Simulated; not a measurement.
**Sc: one candidate structure**

Where does Sc go from the start given, iodine type (Cmce, No. 64)?

Computed with an electronic-structure code (DFT r2SCAN, scalar-relativistic, plane waves, PAW, unless a step's input says otherwise).

**1. The structure to begin with**

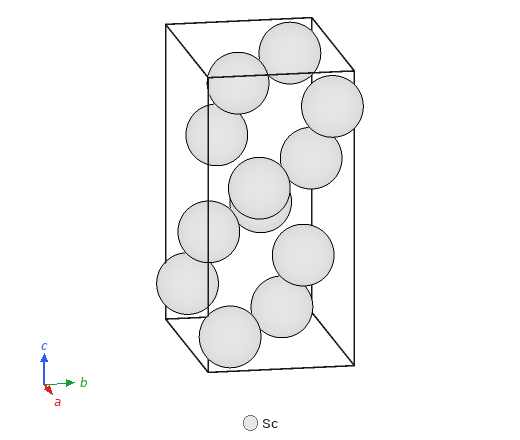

Start, viewed slightly off an axis; scandium white. The cell drawn here is the conventional one.

As a file:

```xyz
4
Lattice="3.0882 -2.0411 0.0000 3.0882 2.0411 0.0000 0.0000 0.0000 8.3261" Properties=species:S:1:pos:R:3 pbc="T T T"
Sc    3.0882   -1.4288    0.9742
Sc    3.0882   -0.6123    5.1372
Sc    3.0882    1.4288    7.3519
Sc    3.0882    0.6123    3.1889
```

**2. A first look at the start**

The input, input.yaml:

```yaml
crystal:
  lattice:
    - [3.0882222546, -2.0410786644, 0.0]
    - [3.0882222546, 2.0410786644, 0.0]
    - [0.0, 0.0, 8.3260685457]
  atoms:
    - { symbol: Sc, position: [0.85, 0.15, 0.117] }
    - { symbol: Sc, position: [0.65, 0.35, 0.617] }
    - { symbol: Sc, position: [0.15, 0.85, 0.883] }
    - { symbol: Sc, position: [0.35, 0.65, 0.383] }
basis:
  ecutwfc: 500
kpoints:
  mp_grid: { grid: [6, 6, 2] }
hamiltonian:
  xc: r2scan
scf:
  occupations: { method: gaussian, width: 0.1 }
  lower_state_search: "off"
output:
  forces: true
  stress: true
  eigenvalues: true
```

Log, shortened:

```text
[...]
SCF converged after 8 iterations
Free energy (F): -8559.159085 eV
[...]
E sigma→0 (E₀):  -8559.144526 eV
Entropy (-TS):   -0.029118 eV (-7.280 meV/atom)
Fermi energy:    8.361701 eV
[...]
--- Forces (eV/Å), atoms counted from 1 ---
  atom   1  Sc    -0.00000000     1.74413354     1.54037008
  atom   2  Sc    -0.00000000    -1.74413354     1.54037008
  atom   3  Sc    -0.00000000    -1.74413354    -1.54037008
  atom   4  Sc    -0.00000000     1.74413354    -1.54037008
[...]
--- Stress (GPa, compression-positive) ---
      -14.938837       0.000000       0.000000
        0.000000      -1.453772       0.000000
        0.000000       0.000000       9.581831
  P = ⅓ Tr σ = -2.2703 GPa (-22.703 kbar)
--- Band table (eV; the first three rows and the last of 26) ---
  k-point 0: bands = ["-43.4501", "-43.3994", "-43.0492", "-42.9959", "-21.9851", "-21.8779", "-20.9703", "-20.9293", "-20.8534", "-20.8318", "-20.7651", "-20.7026", "-20.6157", "-20.5951", "-20.2607", "-20.1421", "3.4272", "5.6427", "5.7646", "6.9545", "8.4836", "8.6915", "9.0873", [...]
[...]
```

Run time: 6.9 s. Hardware: 1 thread of an x86-64 CPU, shared host; peak memory 0.68 GiB.

From the probe: pressure -2.3 GPa, largest force 2.33 eV/Å, gap on this mesh none (metal). Stress or forces are large, so a loose relaxation on a coarse mesh comes first.

**3. A loose first relaxation**

Edit input.yaml of step 2 so:

```diff
@@ -23 +23,6 @@
   eigenvalues: true
+relax:
+  adjacent_minimum: "off"
+  f_tol: 0.04
+  max_steps: 70
+  cell: { stress_tol: 0.4 }
```

Log:

```text
Warning: RAYON_NUM_THREADS=1 ignored (pool sized by the plan → 1); use --threads N
Engine: dft, x86_64-unknown-linux-gnu
Pseudopotentials: kind: paw
Pseudopotential: Sc, paw, valence charge 11, recommended cutoff 500 eV (meta_gga), Sc.paw
Functional definition: r2SCAN
  parameter k0 = 0.174
  parameter k1 = 0.065
  parameter a1 = 4.9479
  exchange = r2scan_x(k0 = k0, k1 = k1, a1 = a1)
  correlation = r2scan_c
Crystal: 4 atoms, lattice volume = 104.963 Å³
Basis set: ecut = 500 eV, 2667 PW (Γ), exchange–correlation on 108×108×256 points (64 copies of the dense FFT grid, shifted against one another)
Bands: 27, of which v1, the nominal top of the filled ones, is band 22 counted from 1 (21 counted from 0)
Symmetry: 8 space group operations
Space group: Cmce (ITA 64), of the structure as read, at distance tolerance 4.7e-5 Å
k-points: 26 of 72
Non-local potential: Sc, projectors of the file, l = 0: 3, l = 1: 2, l = 2: 3, l = 3: 1
PAW form: soft (Blöchl's): semilocal exchange-correlation on the pseudo side does not see the compensation charge
PAW frozen core: Sc, regenerated for the run's functional (the file was generated under x = pbe(κ = 0.804, μ = 0.2195149727645171), c = pbe(β = 0.06672455060314922))
PAW one-centre angular grid: Sc, 590 points (default); XC on 160 Gauss nodes
Initial density: superposition of atomic densities (neutral atoms: chi_scale 0, normalization atom), corrected by the library's trained network
Initial wavefunctions: pseudopotential atomic-orbital guess
Functional: x = r2scan, c = r2scan; τ floored in thin density (d = 2e-4 eV/Å³)
SCF iter   1: F=-8559.021815 eV  HF=-8559.069182 eV  |F-HF|=4.74e-2  |Δ(HF+E_count)|=         —  Δρ=1.54e-2  dr2=2.94e-1  dr2_τ=2.42e-2  ethr=1.77e-3  ⟨swp⟩=5.3  Hψ=3011  notcnv=0
preconditioner: auto → Kerker (q_TF=auto, 2.360 Å⁻¹)  [metal: Δε(μ)=0.019 eV  Ē_g=2.183 eV  σ=0.100 eV  W_gap=0.11  n_scr=24 (ndim 8)  ℏωp=12.6 eV  f_vac=0.000  D(μ)=5.64/eV (n_scr^D=52)]
SCF iter   2: F=-8559.133158 eV  HF=-8559.165938 eV  |F-HF|=3.28e-2  |Δ(HF+E_count)|=   9.68e-2  Δρ=7.12e-3  dr2=7.30e-2  dr2_τ=1.86e-3  ethr=6.68e-4  ⟨swp⟩=2.8  Hψ=1660  notcnv=0  defer=7
SCF iter   3: F=-8559.158502 eV  HF=-8559.157139 eV  |F-HF|=1.36e-3  |Δ(HF+E_count)|=   8.80e-3  Δρ=2.11e-3  dr2=4.22e-3  dr2_τ=4.59e-4  ethr=1.66e-4  ⟨swp⟩=2.1  Hψ=1084  notcnv=0  defer=7
SCF iter   4: F=-8559.158966 eV  HF=-8559.158962 eV  |F-HF|=4.58e-6  |Δ(HF+E_count)|=   1.82e-3  Δρ=6.71e-4  dr2=6.49e-4  dr2_τ=2.09e-5  ethr=9.58e-6  ⟨swp⟩=2.6  Hψ=1169  notcnv=0  defer=7
SCF iter   5: F=-8559.159089 eV  HF=-8559.159084 eV  |F-HF|=5.07e-6  |Δ(HF+E_count)|=   1.22e-4  Δρ=1.12e-4  dr2=1.34e-5  dr2_τ=8.62e-7  ethr=1.47e-6  ⟨swp⟩=2.3  Hψ=1058  notcnv=0  defer=7
SCF iter   6: F=-8559.159085 eV  HF=-8559.159085 eV  |F-HF|=2.42e-7  |Δ(HF+E_count)|=   1.32e-6  Δρ=4.36e-5  dr2=2.56e-6  dr2_τ=6.50e-8  ethr=3.04e-8  ⟨swp⟩=2.9  Hψ=1284  notcnv=0  defer=7
SCF iter   7: F=-8559.159085 eV  HF=-8559.159085 eV  |F-HF|=1.97e-8  |Δ(HF+E_count)|=   3.37e-7  Δρ=1.52e-5  dr2=3.01e-7  dr2_τ=9.30e-9  ethr=5.81e-9  ⟨swp⟩=2.8  Hψ=1200  notcnv=0  defer=7
SCF iter   8: F=-8559.159085 eV  HF=-8559.159085 eV  |F-HF|=2.43e-9  |Δ(HF+E_count)|=   4.18e-8  Δρ=1.96e-6  dr2=3.31e-9  dr2_τ=1.89e-10  ethr=2.27e-10  ⟨swp⟩=6.2  Hψ=2467  notcnv=0
SCF 1 converged in 8 iterations: F = -8559.159085 eV  dr2 = 3.31e-9
relax step   1: F+E_penalty+E_count = -8559.15908549 eV  Δ(F+E_penalty+E_count) = +0.000e0 eV  max|allowed force component| = 1.744e0 eV/Å  Δτ_max = 0.0000 Å  P = -2.270 GPa  Ω = 104.963 Å³  (8 SCF iters, dr2 threshold 1.00e-7 eV, accepted)
Crystal: 4 atoms, lattice volume = 98.717 Å³
Basis set: ecut = 500 eV, 2531 PW (Γ), exchange–correlation on 108×108×256 points (64 copies of the dense FFT grid, shifted against one another)
Initial density: handed on by an earlier stage of this run
Initial wavefunctions: those handed on with the density
iter 1 solved again at ethr=4.07e-4 eV; its pass at ethr=3.10e-3 eV (dr2=1.79e-1 eV) is discarded
SCF iter   1: F=-8560.152800 eV  HF=-8559.683748 eV  |F-HF|=4.69e-1  |Δ(HF+E_count)|=         —  Δρ=1.27e-2  dr2=1.82e-1  dr2_τ=1.92e0  ethr=4.07e-4  ⟨swp⟩=1.0  Hψ=4335  notcnv=0
preconditioner: auto → Kerker (q_TF=auto, 2.385 Å⁻¹)  [metal: Δε(μ)=0.032 eV  Ē_g=2.235 eV  σ=0.100 eV  W_gap=0.18  n_scr=24 (ndim 8)  ℏωp=12.9 eV  f_vac=0.000  D(μ)=7.27/eV (n_scr^D=80)]
SCF iter   2: F=-8560.249246 eV  HF=-8560.265474 eV  |F-HF|=1.62e-2  |Δ(HF+E_count)|=   5.82e-1  Δρ=6.34e-3  dr2=4.85e-2  dr2_τ=1.76e-3  ethr=4.07e-4  ⟨swp⟩=2.1  Hψ=1511  notcnv=0
SCF iter   3: F=-8560.263407 eV  HF=-8560.263009 eV  |F-HF|=3.98e-4  |Δ(HF+E_count)|=   2.46e-3  Δρ=1.79e-3  dr2=2.49e-3  dr2_τ=3.64e-4  ethr=1.10e-4  ⟨swp⟩=2.2  Hψ=1154  notcnv=0
SCF iter   4: F=-8560.263710 eV  HF=-8560.263695 eV  |F-HF|=1.52e-5  |Δ(HF+E_count)|=   6.86e-4  Δρ=5.13e-4  dr2=3.31e-4  dr2_τ=3.40e-5  ethr=5.66e-6  ⟨swp⟩=3.0  Hψ=1388  notcnv=0
SCF iter   5: F=-8560.263770 eV  HF=-8560.263763 eV  |F-HF|=6.45e-6  |Δ(HF+E_count)|=   6.87e-5  Δρ=1.37e-4  dr2=1.60e-5  dr2_τ=7.99e-7  ethr=7.53e-7  ⟨swp⟩=2.2  Hψ=930  notcnv=0
SCF iter   6: F=-8560.263772 eV  HF=-8560.263772 eV  |F-HF|=3.17e-7  |Δ(HF+E_count)|=   8.48e-6  Δρ=3.05e-5  dr2=8.42e-7  dr2_τ=3.19e-8  ethr=3.65e-8  ⟨swp⟩=2.3  Hψ=1007  notcnv=0
SCF iter   7: F=-8560.263772 eV  HF=-8560.263772 eV  |F-HF|=1.70e-8  |Δ(HF+E_count)|=   4.76e-7  Δρ=7.08e-6  dr2=3.70e-8  dr2_τ=2.29e-9  ethr=9.09e-10  ⟨swp⟩=5.9  Hψ=2832  notcnv=0
SCF 2 converged in 7 iterations: F = -8560.263772 eV  dr2 = 3.70e-8
relax step   2: F+E_penalty+E_count = -8560.26377245 eV  Δ(F+E_penalty+E_count) = -1.105e0 eV  max|allowed force component| = 1.263e0 eV/Å  Δτ_max = 0.0931 Å  P = -0.513 GPa  Ω = 98.717 Å³  energy of the carried Pulay correction = +3.131e-3 eV  (7 SCF iters, dr2 threshold 4.00e-7 eV, accepted)
Crystal: 4 atoms, lattice volume = 95.728 Å³
Basis set: ecut = 500 eV, 2435 PW (Γ), exchange–correlation on 108×108×256 points (64 copies of the dense FFT grid, shifted against one another)
iter 1 solved again at ethr=2.73e-4 eV; its pass at ethr=3.10e-3 eV (dr2=1.20e-1 eV) is discarded
SCF iter   1: F=-8561.048144 eV  HF=-8560.358199 eV  |F-HF|=6.90e-1  |Δ(HF+E_count)|=         —  Δρ=1.15e-2  dr2=1.22e-1  dr2_τ=2.00e0  ethr=2.73e-4  ⟨swp⟩=1.1  Hψ=4410  notcnv=0
preconditioner: auto → Kerker (q_TF=auto, 2.397 Å⁻¹)  [metal: Δε(μ)=0.009 eV  Ē_g=2.261 eV  σ=0.100 eV  W_gap=0.05  n_scr=24 (ndim 8)  ℏωp=13.1 eV  f_vac=0.000  D(μ)=7.04/eV (n_scr^D=68)]
SCF iter   2: F=-8561.122722 eV  HF=-8561.130230 eV  |F-HF|=7.51e-3  |Δ(HF+E_count)|=   7.72e-1  Δρ=5.66e-3  dr2=3.09e-2  dr2_τ=1.29e-3  ethr=2.73e-4  ⟨swp⟩=2.0  Hψ=1509  notcnv=0
SCF iter   3: F=-8561.130371 eV  HF=-8561.130289 eV  |F-HF|=8.16e-5  |Δ(HF+E_count)|=   5.91e-5  Δρ=1.73e-3  dr2=2.38e-3  dr2_τ=2.71e-4  ethr=7.02e-5  ⟨swp⟩=2.7  Hψ=1349  notcnv=0
SCF iter   4: F=-8561.130628 eV  HF=-8561.130591 eV  |F-HF|=3.72e-5  |Δ(HF+E_count)|=   3.02e-4  Δρ=5.91e-4  dr2=3.61e-4  dr2_τ=2.73e-5  ethr=5.40e-6  ⟨swp⟩=2.3  Hψ=1241  notcnv=0
SCF iter   5: F=-8561.130663 eV  HF=-8561.130658 eV  |F-HF|=4.67e-6  |Δ(HF+E_count)|=   6.69e-5  Δρ=1.46e-4  dr2=1.83e-5  dr2_τ=8.95e-7  ethr=8.20e-7  ⟨swp⟩=2.1  Hψ=861  notcnv=0
SCF iter   6: F=-8561.130665 eV  HF=-8561.130665 eV  |F-HF|=2.95e-7  |Δ(HF+E_count)|=   6.58e-6  Δρ=2.96e-5  dr2=7.68e-7  dr2_τ=3.28e-8  ethr=4.16e-8  ⟨swp⟩=2.7  Hψ=1166  notcnv=0
SCF iter   7: F=-8561.130665 eV  HF=-8561.130665 eV  |F-HF|=9.28e-9  |Δ(HF+E_count)|=   3.82e-7  Δρ=8.82e-6  dr2=6.88e-8  dr2_τ=4.64e-9  ethr=9.09e-10  ⟨swp⟩=5.2  Hψ=2701  notcnv=0
SCF 3 converged in 7 iterations: F = -8561.130665 eV  dr2 = 6.88e-8
relax step   3: F+E_penalty+E_count = -8561.13066518 eV  Δ(F+E_penalty+E_count) = -8.669e-1 eV  max|allowed force component| = 8.980e-1 eV/Å  Δτ_max = 0.0952 Å  P = +1.322 GPa  Ω = 95.728 Å³  energy of the carried Pulay correction = +4.699e-3 eV  (7 SCF iters, dr2 threshold 4.00e-7 eV, accepted)
[... 12 lines left out ...]
relax step   4: F+E_penalty+E_count = -8561.79487527 eV  Δ(F+E_penalty+E_count) = -6.642e-1 eV  max|allowed force component| = 3.508e-1 eV/Å  Δτ_max = 0.1323 Å  P = +2.154 GPa  Ω = 95.382 Å³  energy of the carried Pulay correction = +4.883e-3 eV  (7 SCF iters, dr2 threshold 4.00e-7 eV, accepted)
[... 13 lines left out ...]
relax step   5: F+E_penalty+E_count = -8562.00745020 eV  Δ(F+E_penalty+E_count) = -2.126e-1 eV  max|allowed force component| = 3.157e-2 eV/Å  Δτ_max = 0.1031 Å  P = +0.349 GPa  Ω = 98.864 Å³  energy of the carried Pulay correction = +3.056e-3 eV  (8 SCF iters, dr2 threshold 4.00e-7 eV, accepted)
[... 13 lines left out ...]
relax step   6: F+E_penalty+E_count = -8562.07260722 eV  Δ(F+E_penalty+E_count) = -6.516e-2 eV  max|allowed force component| = 3.780e-3 eV/Å  Δτ_max = 0.0102 Å  P = +0.076 GPa  Ω = 99.653 Å³  energy of the carried Pulay correction = +2.650e-3 eV  (8 SCF iters, dr2 threshold 4.00e-7 eV, accepted)
[... 14 lines left out ...]
relax step   7: F+E_penalty+E_count = -8562.09098804 eV  Δ(F+E_penalty+E_count) = -1.838e-2 eV  max|allowed force component| = 1.012e-2 eV/Å  Δτ_max = 0.0022 Å  P = +0.310 GPa  Ω = 99.435 Å³  energy of the carried Pulay correction = +2.762e-3 eV  (8 SCF iters, dr2 threshold 4.00e-7 eV, accepted)
[... 11 lines left out ...]
relax step   8: F+E_penalty+E_count = -8562.09147985 eV  Δ(F+E_penalty+E_count) = -4.918e-4 eV  max|allowed force component| = 2.932e-4 eV/Å  Δτ_max = 0.0013 Å  P = +0.048 GPa  Ω = 99.926 Å³  energy of the carried Pulay correction = +2.510e-3 eV  (6 SCF iters, dr2 threshold 4.00e-7 eV, accepted)
Basis set: ecut = 500 eV, 2537 PW (Γ), exchange–correlation on 100×100×288 points (64 copies of the dense FFT grid, shifted against one another)
Initial wavefunctions: pseudopotential atomic-orbital guess (no wavefunctions were taken with the density)
iter 1 solved again at ethr=4.82e-7 eV; its pass at ethr=3.10e-3 eV (dr2=2.12e-4 eV) is discarded
SCF iter   1: F=-8562.098472 eV  HF=-8562.098347 eV  |F-HF|=1.25e-4  |Δ(HF+E_count)|=         —  Δρ=5.79e-4  dr2=3.68e-5  dr2_τ=4.07e-4  ethr=4.82e-7  ⟨swp⟩=2.5  Hψ=4647  notcnv=0
preconditioner: auto → Kerker (q_TF=auto, 2.380 Å⁻¹)  [metal: Δε(μ)=0.002 eV  Ē_g=2.259 eV  σ=0.100 eV  W_gap=0.01  n_scr=26 (ndim 8)  ℏωp=12.9 eV  f_vac=0.000  D(μ)=6.33/eV (n_scr^D=64)]
SCF iter   2: F=-8562.098481 eV  HF=-8562.098455 eV  |F-HF|=2.67e-5  |Δ(HF+E_count)|=   1.08e-4  Δρ=3.04e-4  dr2=1.06e-5  dr2_τ=1.88e-5  ethr=8.36e-8  ⟨swp⟩=3.0  Hψ=1416  notcnv=0
SCF iter   3: F=-8562.098479 eV  HF=-8562.098479 eV  |F-HF|=2.61e-7  |Δ(HF+E_count)|=   2.40e-5  Δρ=2.12e-5  dr2=1.03e-7  dr2_τ=1.02e-7  ethr=2.42e-8  ⟨swp⟩=2.0  Hψ=1328  notcnv=0
SCF iter   4: F=-8562.098480 eV  HF=-8562.098480 eV  |F-HF|=1.18e-8  |Δ(HF+E_count)|=   1.56e-6  Δρ=4.58e-6  dr2=1.39e-8  dr2_τ=1.73e-9  ethr=2.34e-10  ⟨swp⟩=2.0  Hψ=1283  notcnv=0
SCF iter   5: F=-8562.098480 eV  HF=-8562.098480 eV  |F-HF|=9.33e-10  |Δ(HF+E_count)|=   1.21e-8  Δρ=1.23e-6  dr2=1.79e-9  dr2_τ=4.13e-11  ethr=5.82e-12  ⟨swp⟩=4.1  Hψ=2128  notcnv=0
SCF 9 converged in 5 iterations: F = -8562.098480 eV  dr2 = 1.79e-9
relax step   9: F+E_penalty+E_count = -8562.09848030 eV  Δ(F+E_penalty+E_count) = -7.000e-3 eV  max|allowed force component| = 3.614e-4 eV/Å  Δτ_max = 0.0000 Å  P = +0.061 GPa  Ω = 99.926 Å³  stress off target by 1.14e-1 GPa  SCF on the basis re-selected at this cell (its energy is not comparable with the rows above)  (5 SCF iters)
basis re-selected at this cell: Δ(F+E_penalty+E_count) = -7.000e-3 eV, ΔP = +0.013 GPa vs the last step (what re-selecting the basis moved, of the pressure what is left beyond the Pulay correction that the steps carried, after the strain that the cell walked since its last selection, with what the two solves' SCF thresholds leave and, on support functions, any second-order correction that the steps lacked; it is no measure of the basis error at this ecutwfc). The dense FFT grid was sized anew with the basis: this SCF ran on 25×25×72 points, the steps before it on 27×27×64, so part of this shift can come from that change (see relax.cell in the input reference). This SCF's stress stands 1.14e-1 GPa from its target on what of the cell is left free (relax.cell.stress_tol is 4.00e-1 GPa) and its largest allowed force component is 3.61e-4 eV/Å (relax.f_tol is 4.00e-2 eV/Å): within both
SCF converged after 5 iterations
Free energy (F): -8562.098480 eV
Harris-Foulkes:  -8562.098480 eV  (|F-HF|=9.33e-10)
Internal energy: -8562.066852 eV  (E = F + TS)
E sigma→0 (E₀):  -8562.082666 eV
Entropy (-TS):   -0.031628 eV (-7.907 meV/atom)
Fermi energy:    9.208780 eV
--- Per-component energies (eV) ---
  E_band       = -726.446247
  E_kinetic    = 1039.637970
  E_local      = -3379.742390  (includes V_loc(G=0)·N_el)
  E_nonlocal   = 327.608397
  E_hartree    = 1149.155477
  E_xc         = -399.088715
  E_vxc        = -564.160602  (∫ρ·V_xc dr)
  E_paw        = -3855.735275  (= ΣΔE_a)
  E_vpaw       = -485.387373  (= ΣTr[D̂ρ^β])
  E_aug_tail   = 0.000020  (compensation charges beyond the density's cutoff)
  E_vtau       = 37.286916  (kinetic-family band-sum trace: ∫τ·v_τ [+ j·A + Jᵃ·Aᵃ] dr)
  E_ewald      = -3442.948369
  E_core_change = -0.953968  (= ΣΔE_core)
  E_smearing   = -0.031628  (= −TS)
  E_closure    = -0.000000  (closes the sum)
  Σ components = -8562.098480   (vs F -8562.098480, Δ=0.00e0)
--- Forces (eV/Å), atoms counted from 1 ---
  atom   1  Sc     0.00000000     0.00000915     0.00036137
  atom   2  Sc     0.00000000    -0.00000915     0.00036137
  atom   3  Sc     0.00000000    -0.00000915    -0.00036137
  atom   4  Sc     0.00000000     0.00000915    -0.00036137
  max |Σ_I F_I| component: 2.12e-22 eV/Å
--- Stress (GPa, compression-positive) ---
        0.006968       0.000000       0.000000
        0.000000       0.061642       0.000000
        0.000000       0.000000       0.113837
  P = ⅓ Tr σ = 0.0608 GPa (0.608 kbar)
--- Band table (eV; the first three rows and the last of 26) ---
  k-point 0: bands = ["-42.4371", "-42.3971", "-42.3970", "-42.3570", "-20.2286", "-20.0546", "-20.0545", "-20.0031", "-20.0007", "-19.9294", "-19.9294", "-19.9280", "-19.9279", "-19.8635", "-19.8552", "-19.8547", "3.6579", "5.6741", "5.6741", "7.6615", "8.5769", "9.6432", "9.6436", "10.9146", "10.9286", "11.0516", "11.1400"]
  k-point 1: bands = ["-42.4254", "-42.4254", "-42.3687", "-42.3687", "-20.1792", "-20.1792", "-19.9816", "-19.9816", "-19.9794", "-19.9794", "-19.9213", "-19.9213", "-19.8770", "-19.8770", "-19.8762", "-19.8762", "4.2101", "4.2101", "7.2230", "7.2230", "8.8653", "8.8653", "10.5869", "10.5869", "10.7529", "10.7529", "11.1415"]
  k-point 2: bands = ["-42.4274", "-42.3926", "-42.3926", "-42.3579", "-20.1994", "-20.1037", "-20.1037", "-20.0414", "-19.9880", "-19.9245", "-19.9244", "-19.9225", "-19.9225", "-19.9151", "-19.8830", "-19.8606", "4.1282", "6.0459", "6.0459", "7.9975", "8.7044", "9.5853", "9.5856", "10.5946", "10.6045", "10.8637", "10.8641"]
  k-point 25: bands = ["-42.3621", "-42.3621", "-42.3617", "-42.3617", "-20.1848", "-20.1848", "-20.1840", "-20.1840", "-20.0148", "-20.0148", "-20.0145", "-20.0145", "-20.0088", "-20.0088", "-20.0071", "-20.0071", "8.0326", "8.0326", "8.0344", "8.0344", "8.8314", "8.8314", "8.8402", "8.8402", "10.2393", "10.2393", "10.2648"]
--- Relaxed structure (8 steps of the walk, 8 accepted, 1 SCFs on fresh bases) ---
  F+E_penalty+E_count = -8562.09848030 eV   max|allowed force component| = 3.614e-4 eV/Å   (the final SCF, on the basis selected at the relaxed cell)
  cell:  # Å, volume = 99.9262 Å³
    - [2.3408716402739174, -2.335624140747414, 0.0]
    - [2.3408716402739174, 2.335624140747414, 0.0]
    - [0.0, 0.0, 9.138371406610773]
  atoms:
    - { symbol: Sc, position: [0.7500007451342905, 0.24999925486570929, 0.12499441702561762] }
    - { symbol: Sc, position: [0.7499992548657094, 0.2500007451342906, 0.6249944170256176] }
    - { symbol: Sc, position: [0.24999925486570929, 0.7500007451342905, 0.8750055829743821] }
    - { symbol: Sc, position: [0.2500007451342906, 0.7499992548657094, 0.37500558297438225] }
```

It took 52 s on 1 thread of an x86-64 CPU, shared host; peak memory 0.72 GiB.

The steps of the relaxation:

| step | energy from step 1 (eV/cell) | largest force component (eV/Å) | pressure (GPa) | volume (Å³) |
| --- | --- | --- | --- | --- |
| 1 | 0.0000 | 1.7441 | -2.27 | 104.96 |
| 2 | -1.1047 | 1.2625 | -0.51 | 98.72 |
| 3 | -1.9716 | 0.8980 | 1.32 | 95.73 |
| 4 | -2.6358 | 0.3508 | 2.15 | 95.38 |
| 5 | -2.8484 | 0.0316 | 0.35 | 98.86 |
| 6 | -2.9135 | 0.0038 | 0.08 | 99.65 |
| 7 | -2.9319 | 0.0101 | 0.31 | 99.44 |
| 8 | -2.9324 | 0.0003 | 0.05 | 99.93 |
| 9 | -2.9394 | 0.0004 | 0.06 | 99.93 |

Step 1 is the start. Step 9 repeats the geometry before it on a plane-wave basis chosen anew for that cell, so its energy need not be comparable with the rows above.

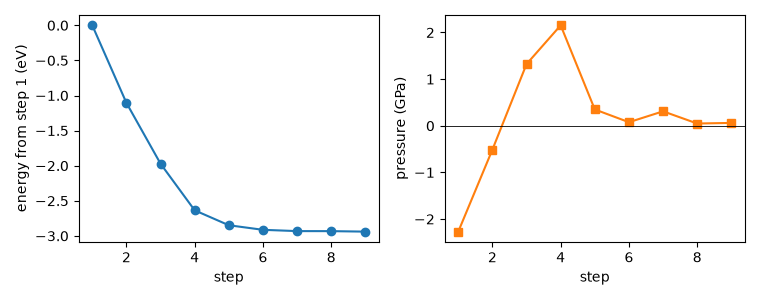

Energy and pressure along the relaxation.

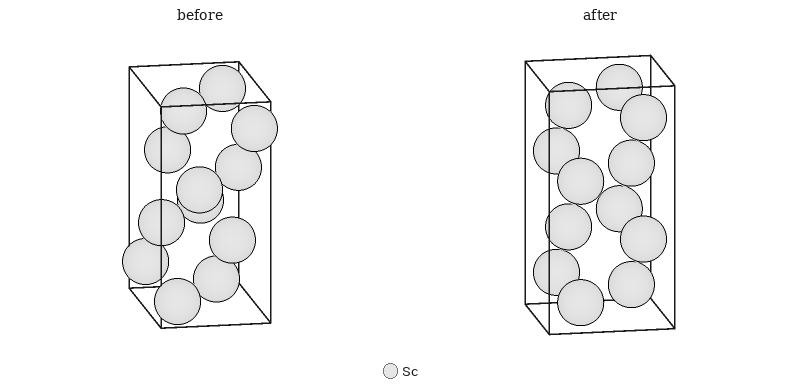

The structure before (left) and after (right) the relaxation, drawn at the same scale.

Lengths and angles in the start's conventional setting:

|  | before | after | change |
| --- | --- | --- | --- |
| a (Å) | 6.176 | 4.682 | -24.2 % |
| b (Å) | 4.082 | 4.671 | +14.4 % |
| c (Å) | 8.326 | 9.138 | +9.8 % |
| volume (Å³/atom) | 26.24 | 24.98 | -4.8 % |
| shortest distance (Å) | 2.301 | 3.267 | +42.0 % |
| space group (0.01 Å) | Cmce | I4/mmm | changed |

(Continued in part 2 of 2.)
